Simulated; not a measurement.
# Au2S: one candidate structure, part 2 of 4

Where does Au2S go from the start given, BeCl2 type (Ibam, No. 72)?

DFT PBE, scalar-relativistic, plane waves, PAW. Earlier steps stand in the parts before.

## (3) Coarse relaxation

File input.yaml:

```yaml
crystal:
  lattice:
    - [-2.6640361679, 4.9434631406, 2.6347998201]
    - [2.6640361679, -4.9434631406, 2.6347998201]
    - [2.6640361679, 4.9434631406, -2.6347998201]
  atoms:
    - { symbol: S, position: [0.25, 0.25, 0.0] }
    - { symbol: S, position: [0.75, 0.75, 0.0] }
    - { symbol: Au, position: [0.11171, 0.207, 0.31871] }
    - { symbol: Au, position: [0.88829, 0.793, 0.68129] }
    - { symbol: Au, position: [0.38829, 0.707, 0.09529] }
    - { symbol: Au, position: [0.61171, 0.293, 0.90471] }
basis:
  ecutwfc: 420
kpoints:
  mp_grid: { grid: [4, 4, 4] }
hamiltonian:
  xc: pbe
scf:
  occupations: { method: gaussian, width: 0.1 }
  lower_state_search: "off"
output:
  forces: true
  stress: true
  eigenvalues: true
relax:
  adjacent_minimum: "off"
  f_tol: 0.04
  max_steps: 70
  cell: { stress_tol: 0.4 }
```

On the command line:

```
$ dft run input.yaml --threads 1 --pin off --max-ram 2560MiB --backend cpu --events-out ev --progress --plain --runs-dir out
```

Standard output:

```text
Warning: RAYON_NUM_THREADS=1 ignored (pool sized by the plan → 1); use --threads N
Engine: dft, aarch64-unknown-linux-gnu
Pseudopotentials: kind: paw
Pseudopotential: S, paw, valence charge 6, recommended cutoff 420 eV (normal), S.paw
Pseudopotential: Au, paw, valence charge 19, recommended cutoff 420 eV (normal), Au.paw
Functional definition: PBE
  parameter kappa = 0.804
  parameter beta = 0.06672455060314922
  exchange = pbe_x(kappa = kappa, mu = beta*pi^2/3)
  correlation = pbe_c(beta = beta)
Crystal: 6 atoms, lattice volume = 138.797 Å³
Basis set: ecut = 420 eV, 2729 PW (Γ), exchange–correlation on 90×90×90 points (8 copies of the dense FFT grid, shifted against one another)
Bands: 53, of which v1, the nominal top of the filled ones, is band 44 counted from 1 (43 counted from 0)
Symmetry: 8 space group operations
Space group: Ibam (ITA 72), of the structure as read, at distance tolerance 5.2e-5 Å
k-points: 18 of 64
Non-local potential: S, projectors of the file, l = 0: 2, l = 1: 2, l = 2: 2
Non-local potential: Au, projectors of the file, l = 0: 3, l = 1: 2, l = 2: 2, l = 3: 1
PAW form: soft (Blöchl's): semilocal exchange-correlation on the pseudo side does not see the compensation charge
PAW one-centre angular grid: S, 110 points (default); XC on 64 Gauss nodes
PAW one-centre angular grid: Au, 590 points (default); XC on 64 Gauss nodes
Initial density: superposition of atomic densities (neutral atoms: chi_scale 0, normalization atom), corrected by the library's trained network
Initial wavefunctions: pseudopotential atomic-orbital guess
Functional: x = pbe(κ = 0.804, μ = 0.2195149727645171), c = pbe(β = 0.06672455060314922)
SCF iter   1: F=—  HF=-54388.173800 eV  |F-HF|=—  |Δ(HF+E_count)|=         —  Δρ=7.30e-3  dr2=1.50e-1  ethr=1.77e-3  ⟨swp⟩=7.2  Hψ=3844  notcnv=0  defer=9
preconditioner: auto → LDOS  [metal: Δε(μ)=0.071 eV  Ē_g=9.798 eV  σ=0.100 eV  W_gap=0.37  n_scr=34 (ndim 8)  ℏωp=23.6 eV  f_vac=0.042  D(μ)=2.08/eV (n_scr^D=10)  β→1.0]
SCF iter   2: F=—  HF=-54388.159197 eV  |F-HF|=—  |Δ(HF+E_count)|=   1.46e-2  Δρ=5.96e-3  dr2=8.74e-2  ethr=1.70e-4  ⟨swp⟩=2.1  Hψ=1694  notcnv=0  defer=69
SCF iter   3: F=—  HF=-54388.138956 eV  |F-HF|=—  |Δ(HF+E_count)|=   2.02e-2  Δρ=1.68e-3  dr2=5.47e-3  ethr=9.93e-5  ⟨swp⟩=2.0  Hψ=1474  notcnv=0  defer=69
SCF iter   4: F=—  HF=-54388.137655 eV  |F-HF|=—  |Δ(HF+E_count)|=   1.30e-3  Δρ=2.59e-4  dr2=1.56e-4  ethr=6.21e-6  ⟨swp⟩=2.5  Hψ=1467  notcnv=0  defer=69
SCF iter   5: F=—  HF=-54388.137672 eV  |F-HF|=—  |Δ(HF+E_count)|=   1.76e-5  Δρ=1.00e-4  dr2=1.60e-5  ethr=1.77e-7  ⟨swp⟩=2.0  Hψ=1392  notcnv=0  defer=69
SCF iter   6: F=—  HF=-54388.137895 eV  |F-HF|=—  |Δ(HF+E_count)|=   2.23e-4  Δρ=2.27e-5  dr2=5.41e-7  ethr=1.82e-8  ⟨swp⟩=2.0  Hψ=1577  notcnv=0  defer=65
SCF iter   7: F=-54388.137896 eV  HF=-54388.137896 eV  |F-HF|=8.37e-10  |Δ(HF+E_count)|=   5.89e-7  Δρ=5.38e-6  dr2=5.64e-8  ethr=1.14e-10  ⟨swp⟩=10.6  Hψ=3999  notcnv=0
SCF 1 converged in 7 iterations: F = -54388.137896 eV  dr2 = 5.64e-8
relax step   1: F+E_penalty+E_count = -54388.13789599 eV  Δ(F+E_penalty+E_count) = +0.000e0 eV  max|allowed force component| = 7.929e0 eV/Å  Δτ_max = 0.0000 Å  P = +44.288 GPa  Ω = 138.797 Å³  (7 SCF iters, dr2 threshold 1.00e-7 eV, accepted)
Crystal: 6 atoms, lattice volume = 149.441 Å³
Basis set: ecut = 420 eV, 2901 PW (Γ), exchange–correlation on 90×90×90 points (8 copies of the dense FFT grid, shifted against one another)
Initial density: handed on by an earlier stage of this run
Initial wavefunctions: those handed on with the density
iter 1 solved again at ethr=1.52e-3 eV; its pass at ethr=3.10e-3 eV (dr2=1.34e0 eV) is discarded
SCF iter   1: F=—  HF=-54395.670967 eV  |F-HF|=—  |Δ(HF+E_count)|=         —  Δρ=3.07e-2  dr2=1.35e0  ethr=1.52e-3  ⟨swp⟩=1.4  Hψ=4711  notcnv=0
preconditioner: auto → Resta (q_TF=auto, 2.498 Å⁻¹)  ε∞=7.7  [insulator: Δε(μ)=0.114 eV  Ē_g=8.796 eV  σ=0.100 eV  W_gap=0.55  n_scr=34 (ndim 8)  ℏωp=22.7 eV  f_vac=0.030  D(μ)=0.74/eV (n_scr^D=0)  ε∞_Penn≈7.7]
SCF iter   2: F=—  HF=-54395.325654 eV  |F-HF|=—  |Δ(HF+E_count)|=   3.45e-1  Δρ=1.17e-2  dr2=1.02e-1  ethr=1.52e-3  ⟨swp⟩=2.3  Hψ=1523  notcnv=0
preconditioner: auto → Kerker (q_TF=auto, 2.498 Å⁻¹)  [metal: Δε(μ)=0.069 eV  Ē_g=8.608 eV  σ=0.100 eV  W_gap=0.33  n_scr=34 (ndim 8)  ℏωp=22.7 eV  f_vac=0.030  D(μ)=1.02/eV (n_scr^D=0)]
SCF iter   3: F=—  HF=-54395.311986 eV  |F-HF|=—  |Δ(HF+E_count)|=   1.37e-2  Δρ=4.78e-3  dr2=2.12e-2  ethr=1.16e-4  ⟨swp⟩=2.0  Hψ=1892  notcnv=0
SCF iter   4: F=—  HF=-54395.310700 eV  |F-HF|=—  |Δ(HF+E_count)|=   1.29e-3  Δρ=6.65e-4  dr2=1.33e-3  ethr=2.41e-5  ⟨swp⟩=2.7  Hψ=1701  notcnv=0
SCF iter   5: F=—  HF=-54395.310787 eV  |F-HF|=—  |Δ(HF+E_count)|=   8.68e-5  Δρ=2.38e-4  dr2=1.52e-4  ethr=1.51e-6  ⟨swp⟩=2.2  Hψ=1277  notcnv=0
SCF iter   6: F=—  HF=-54395.311052 eV  |F-HF|=—  |Δ(HF+E_count)|=   2.65e-4  Δρ=5.91e-5  dr2=5.73e-6  ethr=1.72e-7  ⟨swp⟩=2.1  Hψ=1328  notcnv=0
SCF iter   7: F=—  HF=-54395.311056 eV  |F-HF|=—  |Δ(HF+E_count)|=   4.07e-6  Δρ=1.73e-5  dr2=6.41e-7  ethr=6.82e-10  ⟨swp⟩=9.7  Hψ=4064  notcnv=0
SCF iter   8: F=-54395.311056 eV  HF=-54395.311056 eV  |F-HF|=2.11e-8  |Δ(HF+E_count)|=   4.40e-7  Δρ=5.52e-6  dr2=7.53e-8  ethr=6.82e-10  ⟨swp⟩=4.9  Hψ=3341  notcnv=0
SCF 2 converged in 8 iterations: F = -54395.311056 eV  dr2 = 7.53e-8
relax step   2: F+E_penalty+E_count = -54395.31105625 eV  Δ(F+E_penalty+E_count) = -7.173e0 eV  max|allowed force component| = 2.647e0 eV/Å  Δτ_max = 0.1938 Å  P = +10.677 GPa  Ω = 149.441 Å³  energy of the carried Pulay correction = -3.295e-3 eV  (8 SCF iters, dr2 threshold 6.00e-7 eV, accepted)
Crystal: 6 atoms, lattice volume = 140.210 Å³
Basis set: ecut = 420 eV, 2737 PW (Γ), exchange–correlation on 90×90×90 points (8 copies of the dense FFT grid, shifted against one another)
iter 1 solved again at ethr=1.90e-4 eV; its pass at ethr=3.10e-3 eV (dr2=1.67e-1 eV) is discarded
SCF iter   1: F=—  HF=-54397.243235 eV  |F-HF|=—  |Δ(HF+E_count)|=         —  Δρ=1.48e-2  dr2=1.64e-1  ethr=1.90e-4  ⟨swp⟩=1.6  Hψ=4798  notcnv=0
preconditioner: auto → LDOS  [metal: Δε(μ)=0.023 eV  Ē_g=8.494 eV  σ=0.100 eV  W_gap=0.13  n_scr=34 (ndim 8)  ℏωp=23.5 eV  f_vac=0.032  D(μ)=3.50/eV (n_scr^D=22)  β→1.0]
SCF iter   2: F=—  HF=-54397.258363 eV  |F-HF|=—  |Δ(HF+E_count)|=   1.51e-2  Δρ=7.93e-3  dr2=1.71e-1  ethr=1.86e-4  ⟨swp⟩=2.0  Hψ=1836  notcnv=0
SCF iter   3: F=—  HF=-54397.204961 eV  |F-HF|=—  |Δ(HF+E_count)|=   5.34e-2  Δρ=1.48e-3  dr2=2.01e-3  ethr=1.86e-4  ⟨swp⟩=2.1  Hψ=1585  notcnv=0  defer=4
SCF iter   4: F=—  HF=-54397.204879 eV  |F-HF|=—  |Δ(HF+E_count)|=   8.16e-5  Δρ=2.61e-4  dr2=7.12e-5  ethr=2.28e-6  ⟨swp⟩=2.0  Hψ=1645  notcnv=0  defer=4
SCF iter   5: F=—  HF=-54397.205109 eV  |F-HF|=—  |Δ(HF+E_count)|=   2.30e-4  Δρ=6.87e-5  dr2=7.57e-6  ethr=8.09e-8  ⟨swp⟩=2.1  Hψ=1387  notcnv=0  defer=4
SCF iter   6: F=—  HF=-54397.205110 eV  |F-HF|=—  |Δ(HF+E_count)|=   6.94e-7  Δρ=2.55e-5  dr2=9.60e-7  ethr=8.61e-9  ⟨swp⟩=2.1  Hψ=1421  notcnv=0  defer=4
SCF iter   7: F=-54397.205110 eV  HF=-54397.205110 eV  |F-HF|=1.39e-8  |Δ(HF+E_count)|=   4.69e-8  Δρ=5.58e-6  dr2=4.83e-8  ethr=6.82e-10  ⟨swp⟩=6.7  Hψ=3561  notcnv=0
SCF 3 converged in 7 iterations: F = -54397.205110 eV  dr2 = 4.83e-8
relax step   3: F+E_penalty+E_count = -54397.20511002 eV  Δ(F+E_penalty+E_count) = -1.894e0 eV  max|allowed force component| = 1.945e0 eV/Å  Δτ_max = 0.1944 Å  P = +4.628 GPa  Ω = 140.210 Å³  energy of the carried Pulay correction = -4.518e-4 eV  (7 SCF iters, dr2 threshold 6.00e-7 eV, accepted)
[... from here on, the SCF cycles and remarks between the steps are left out ...]
relax step   4: F+E_penalty+E_count = -54398.46156123 eV  Δ(F+E_penalty+E_count) = -1.256e0 eV  max|allowed force component| = 1.113e0 eV/Å  Δτ_max = 0.1948 Å  P = +0.835 GPa  Ω = 135.049 Å³  energy of the carried Pulay correction = +1.221e-3 eV  (7 SCF iters, dr2 threshold 6.00e-7 eV, accepted)
relax step   5: F+E_penalty+E_count = -54398.80661931 eV  Δ(F+E_penalty+E_count) = -3.451e-1 eV  max|allowed force component| = 2.677e-1 eV/Å  Δτ_max = 0.1948 Å  P = +2.014 GPa  Ω = 130.270 Å³  energy of the carried Pulay correction = +2.827e-3 eV  (6 SCF iters, dr2 threshold 6.00e-7 eV, accepted)
relax step   6: F+E_penalty+E_count = -54398.86896400 eV  Δ(F+E_penalty+E_count) = -6.234e-2 eV  max|allowed force component| = 1.381e-1 eV/Å  Δτ_max = 0.0405 Å  P = -0.706 GPa  Ω = 135.063 Å³  energy of the carried Pulay correction = +1.216e-3 eV  (5 SCF iters, dr2 threshold 6.00e-7 eV, accepted)
relax step   7: F+E_penalty+E_count = -54398.90829945 eV  Δ(F+E_penalty+E_count) = -3.934e-2 eV  max|allowed force component| = 1.565e-1 eV/Å  Δτ_max = 0.0709 Å  P = -0.072 GPa  Ω = 135.048 Å³  energy of the carried Pulay correction = +1.221e-3 eV  (7 SCF iters, dr2 threshold 6.00e-7 eV, accepted)
relax step   8: F+E_penalty+E_count = -54399.01880198 eV  Δ(F+E_penalty+E_count) = -1.105e-1 eV  max|allowed force component| = 1.559e-1 eV/Å  Δτ_max = 0.0826 Å  P = +0.478 GPa  Ω = 134.139 Å³  energy of the carried Pulay correction = +1.522e-3 eV  (6 SCF iters, dr2 threshold 6.00e-7 eV, accepted)
relax step   9: F+E_penalty+E_count = -54399.09269077 eV  Δ(F+E_penalty+E_count) = -7.389e-2 eV  max|allowed force component| = 7.195e-2 eV/Å  Δτ_max = 0.0428 Å  P = +1.401 GPa  Ω = 132.779 Å³  energy of the carried Pulay correction = +1.977e-3 eV  (6 SCF iters, dr2 threshold 6.00e-7 eV, accepted)
relax step  10: F+E_penalty+E_count = -54399.09545681 eV  Δ(F+E_penalty+E_count) = -2.766e-3 eV  max|allowed force component| = 8.585e-2 eV/Å  Δτ_max = 0.0236 Å  P = -0.940 GPa  Ω = 136.276 Å³  energy of the carried Pulay correction = +8.176e-4 eV  (5 SCF iters, dr2 threshold 6.00e-7 eV, accepted)
relax step  11: F+E_penalty+E_count = -54399.10856714 eV  Δ(F+E_penalty+E_count) = -1.311e-2 eV  max|allowed force component| = 3.122e-2 eV/Å  Δτ_max = 0.0471 Å  P = -0.115 GPa  Ω = 134.029 Å³  energy of the carried Pulay correction = +1.559e-3 eV  (6 SCF iters, dr2 threshold 6.00e-7 eV, accepted)
Initial wavefunctions: pseudopotential atomic-orbital guess (no wavefunctions were taken with the density)
iter 1 solved again at ethr=1.41e-7 eV; its pass at ethr=3.10e-3 eV (dr2=1.24e-4 eV) is discarded
SCF iter   1: F=—  HF=-54399.090017 eV  |F-HF|=—  |Δ(HF+E_count)|=         —  Δρ=7.93e-4  dr2=3.75e-5  ethr=1.41e-7  ⟨swp⟩=3.8  Hψ=6090  notcnv=0
preconditioner: auto → Resta (q_TF=auto, 2.544 Å⁻¹)  ε∞=8.9  [insulator: Δε(μ)=0.261 eV  Ē_g=8.522 eV  σ=0.100 eV  W_gap=0.83  n_scr=34 (ndim 8)  ℏωp=24.0 eV  f_vac=0.123  D(μ)=0.84/eV (n_scr^D=0)  ε∞_Penn≈8.9]
SCF iter   2: F=—  HF=-54399.102804 eV  |F-HF|=—  |Δ(HF+E_count)|=   1.28e-2  Δρ=4.01e-4  dr2=6.82e-6  ethr=4.26e-8  ⟨swp⟩=2.0  Hψ=1457  notcnv=0
SCF iter   3: F=—  HF=-54399.107954 eV  |F-HF|=—  |Δ(HF+E_count)|=   5.15e-3  Δρ=6.81e-5  dr2=5.21e-7  ethr=7.75e-9  ⟨swp⟩=2.7  Hψ=1645  notcnv=0
SCF iter   4: F=—  HF=-54399.108095 eV  |F-HF|=—  |Δ(HF+E_count)|=   1.40e-4  Δρ=9.14e-6  dr2=1.05e-7  ethr=5.92e-10  ⟨swp⟩=2.0  Hψ=1443  notcnv=0
SCF iter   5: F=—  HF=-54399.108096 eV  |F-HF|=—  |Δ(HF+E_count)|=   1.75e-6  Δρ=3.27e-6  dr2=3.20e-8  ethr=1.19e-10  ⟨swp⟩=2.2  Hψ=1295  notcnv=0
SCF iter   6: F=—  HF=-54399.108096 eV  |F-HF|=—  |Δ(HF+E_count)|=   1.09e-7  Δρ=1.05e-6  dr2=4.64e-9  ethr=3.64e-11  ⟨swp⟩=2.1  Hψ=1428  notcnv=0
SCF iter   7: F=-54399.108096 eV  HF=-54399.108096 eV  |F-HF|=2.91e-10  |Δ(HF+E_count)|=   2.95e-9  Δρ=2.34e-7  dr2=8.51e-11  ethr=4.36e-12  ⟨swp⟩=4.9  Hψ=3189  notcnv=0
SCF 12 converged in 7 iterations: F = -54399.108096 eV  dr2 = 8.51e-11
relax step  12: F+E_penalty+E_count = -54399.10809647 eV  Δ(F+E_penalty+E_count) = +4.707e-4 eV  max|allowed force component| = 3.089e-2 eV/Å  Δτ_max = 0.0000 Å  P = -0.130 GPa  Ω = 134.029 Å³  stress off target by 2.16e-1 GPa  SCF on the basis re-selected at this cell (its energy is not comparable with the rows above)  (7 SCF iters)
basis re-selected at this cell: Δ(F+E_penalty+E_count) = +4.707e-4 eV, ΔP = -0.015 GPa vs the last step (what re-selecting the basis moved, of the pressure what is left beyond the Pulay correction that the steps carried, after the strain that the cell walked since its last selection, with what the two solves' SCF thresholds leave and, on support functions, any second-order correction that the steps lacked; it is no measure of the basis error at this ecutwfc). This SCF's stress stands 2.16e-1 GPa from its target on what of the cell is left free (relax.cell.stress_tol is 4.00e-1 GPa) and its largest allowed force component is 3.09e-2 eV/Å (relax.f_tol is 4.00e-2 eV/Å): within both
SCF converged after 7 iterations
Free energy (F): -54399.108096 eV
Harris-Foulkes:  -54399.108096 eV  (|F-HF|=2.91e-10)
Internal energy: -54399.103897 eV  (E = F + TS)
E sigma→0 (E₀):  -54399.105997 eV
Entropy (-TS):   -0.004200 eV (-0.700 meV/atom)
Fermi energy:    11.093425 eV
--- Per-component energies (eV) ---
  E_band       = -1455.165851
  E_kinetic    = 2625.476812
  E_local      = -11678.303391  (includes V_loc(G=0)·N_el)
  E_nonlocal   = 356.766603
  E_hartree    = 4983.680893
  E_xc         = -1101.136291
  E_vxc        = -1268.731253  (∫ρ·V_xc dr)
  E_paw        = -40028.064156  (= ΣΔE_a)
  E_vpaw       = -1457.742535  (= ΣTr[D̂ρ^β])
  E_aug_tail   = 0.005719  (compensation charges beyond the density's cutoff)
  E_ewald      = -9557.530085
  E_smearing   = -0.004200  (= −TS)
  E_closure    = -0.000000  (closes the sum)
  Σ components = -54399.108096   (vs F -54399.108096, Δ=0.00e0)
--- Forces (eV/Å), atoms counted from 1 ---
  atom   1  S      0.00000000     0.00000000     0.00000000
  atom   2  S     -0.00000000     0.00000000     0.00000000
  atom   3  Au     0.01027485     0.03089120     0.00000000
  atom   4  Au    -0.01027485    -0.03089120     0.00000000
  atom   5  Au     0.01027485    -0.03089120    -0.00000000
  atom   6  Au    -0.01027485     0.03089120     0.00000000
  max |Σ_I F_I| component: 1.73e-18 eV/Å
--- Stress (GPa, compression-positive) ---
       -0.216080       0.000000       0.000000
        0.000000      -0.033525       0.000000
        0.000000       0.000000      -0.139639
  P = ⅓ Tr σ = -0.1297 GPa (-1.297 kbar)
--- Band table (eV; the first three rows and the last of 18) ---
  k-point 0: bands = ["-93.8630", "-93.8588", "-93.8550", "-93.8523", "-45.4146", "-45.4142", "-45.3822", "-45.3744", "-45.3607", "-45.3387", "-45.2831", "-45.2785", "-45.2601", "-45.2543", "-45.1916", "-45.1907", "-3.5605", "-0.4420", "4.0063", "5.0582", "5.0700", "5.7140", "5.9589", "6.0546", "6.4874", "6.5258", "6.6146", "6.9436", "6.9741", "7.0886", "7.3824", "7.8528", "7.8614", "7.8729", "8.1025", "8.1418", "8.5122", "8.7151", "8.7707", "9.0850", "9.1002", "9.2256", "9.6445", "10.7529", "13.4519", "13.7994", "13.8817", "14.5946", "16.1889", "16.4353", "17.3587", "18.5591", "19.6821"]
  k-point 1: bands = ["-93.8618", "-93.8579", "-93.8562", "-93.8533", "-45.4101", "-45.4060", "-45.3872", "-45.3697", "-45.3682", "-45.3446", "-45.2817", "-45.2787", "-45.2513", "-45.2440", "-45.2037", "-45.1982", "-3.5215", "-0.4234", "3.9181", "4.4071", "5.6132", "5.6589", "6.0812", "6.2277", "6.2586", "6.5106", "6.8932", "7.0037", "7.0449", "7.1264", "7.1741", "7.3614", "7.4715", "7.7806", "7.9318", "8.5025", "8.5802", "8.7350", "8.8133", "9.1733", "9.4607", "9.4968", "10.4340", "10.9796", "11.6184", "13.4839", "14.5605", "15.2542", "16.2914", "16.7513", "16.9731", "17.5361", "18.8903"]
  k-point 2: bands = ["-93.8590", "-93.8590", "-93.8556", "-93.8556", "-45.3990", "-45.3988", "-45.3868", "-45.3867", "-45.3577", "-45.3577", "-45.2796", "-45.2796", "-45.2285", "-45.2285", "-45.2203", "-45.2202", "-3.4822", "-0.4044", "3.8518", "4.1553", "5.6548", "5.9777", "6.0479", "6.1323", "6.2509", "6.5282", "6.5337", "6.7826", "7.0237", "7.2017", "7.3024", "7.4241", "7.5806", "7.6132", "7.8440", "8.5354", "8.7213", "8.7462", "8.9237", "9.3044", "9.4888", "9.6495", "10.5997", "11.4655", "11.7031", "13.8532", "14.1231", "14.4647", "16.0395", "16.1528", "16.2585", "17.6743", "17.8740"]
  k-point 17: bands = ["-93.8630", "-93.8588", "-93.8550", "-93.8523", "-45.4144", "-45.4144", "-45.3819", "-45.3745", "-45.3609", "-45.3386", "-45.2830", "-45.2785", "-45.2602", "-45.2543", "-45.1916", "-45.1907", "-3.4577", "-0.3980", "3.2573", "3.6788", "5.2845", "5.5493", "6.5512", "6.5577", "6.5836", "6.6309", "6.8452", "7.0853", "7.1011", "7.1058", "7.1192", "7.2972", "7.6322", "8.1454", "8.1749", "8.2938", "8.3647", "8.7915", "9.0092", "9.0782", "9.3181", "11.3187", "11.4266", "12.2390", "12.4756", "13.6272", "13.7156", "13.9533", "13.9824", "14.5460", "16.2701", "17.7255", "17.9143"]
--- Relaxed structure (11 steps of the walk, 11 accepted, 1 SCFs on fresh bases) ---
  F+E_penalty+E_count = -54399.10809647 eV   max|allowed force component| = 3.089e-2 eV/Å   (the final SCF, on the basis selected at the relaxed cell)
  cell:  # Å, volume = 134.0291 Å³
    - [-2.454195084127699, 5.343233594126641, 2.5552053334516343]
    - [2.454195084127699, -5.343233594126641, 2.5552053334516343]
    - [2.454195084127699, 5.343233594126641, -2.5552053334516343]
  atoms:
    - { symbol: S, position: [0.25000000000000006, 0.25000000000000006, -1.437424746507982e-18] }
    - { symbol: S, position: [0.7500000000000002, 0.7500000000000002, -1.4374247465079818e-18] }
    - { symbol: Au, position: [0.18923995367746005, 0.19668863852569146, 0.3859285922031515] }
    - { symbol: Au, position: [0.8107600463225402, 0.8033113614743088, 0.6140714077968485] }
    - { symbol: Au, position: [0.3107600463225402, 0.6966886385256915, 0.007448684848231413] }
    - { symbol: Au, position: [0.6892399536774599, 0.3033113614743087, 0.9925513151517686] }
```

It took 69 s on 1 thread of Arm Neoverse V2, shared host; peak memory 0.46 GiB.

Relaxation path:

| step | energy from step 1 (eV/cell) | largest force component (eV/Å) | pressure (GPa) | volume (Å³) |
| --- | --- | --- | --- | --- |
| 1 | 0.0000 | 7.9286 | 44.29 | 138.80 |
| 2 | -7.1732 | 2.6469 | 10.68 | 149.44 |
| 3 | -9.0672 | 1.9455 | 4.63 | 140.21 |
| 4 | -10.3237 | 1.1135 | 0.83 | 135.05 |
| 5 | -10.6687 | 0.2677 | 2.01 | 130.27 |
| 6 | -10.7311 | 0.1381 | -0.71 | 135.06 |
| 7 | -10.7704 | 0.1565 | -0.07 | 135.05 |
| 8 | -10.8809 | 0.1560 | 0.48 | 134.14 |
| 9 | -10.9548 | 0.0719 | 1.40 | 132.78 |
| 10 | -10.9576 | 0.0858 | -0.94 | 136.28 |
| 11 | -10.9707 | 0.0312 | -0.12 | 134.03 |
| 12 | -10.9702 | 0.0309 | -0.13 | 134.03 |

Step 1 is the start. Step 12 repeats the geometry before it on a plane-wave basis chosen anew for that cell, so its energy need not be comparable with the rows above.

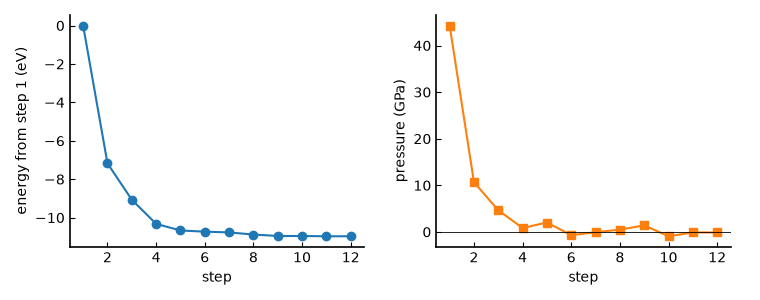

Energy and pressure along the relaxation.

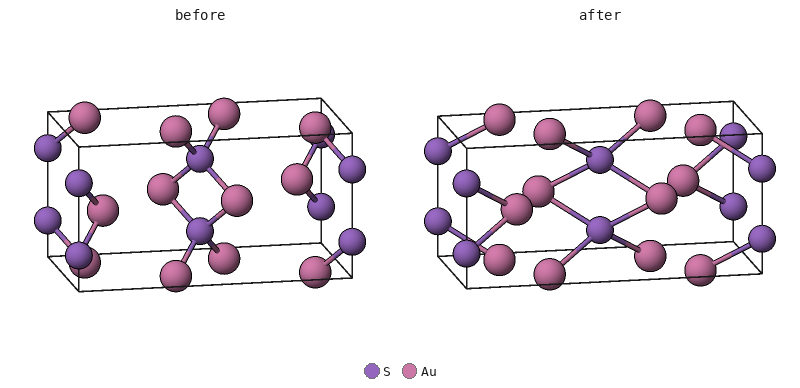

The structure before (left) and after (right) the relaxation, drawn at the same scale.

Lengths and angles in the start's conventional setting:

|  | before | after | change |
| --- | --- | --- | --- |
| a (Å) | 5.328 | 4.908 | -7.9 % |
| b (Å) | 9.887 | 10.686 | +8.1 % |
| c (Å) | 5.270 | 5.110 | -3.0 % |
| volume (Å³/atom) | 23.13 | 22.34 | -3.4 % |
| shortest distance (Å) | 2.042 | 2.555 | +25.1 % |
| space group (0.01 Å) | Ibam | Ibam | same |

Forces and stress were held to the start's 8 operations: a distortion of lower symmetry was not tested.

[end of part 2 of 4]
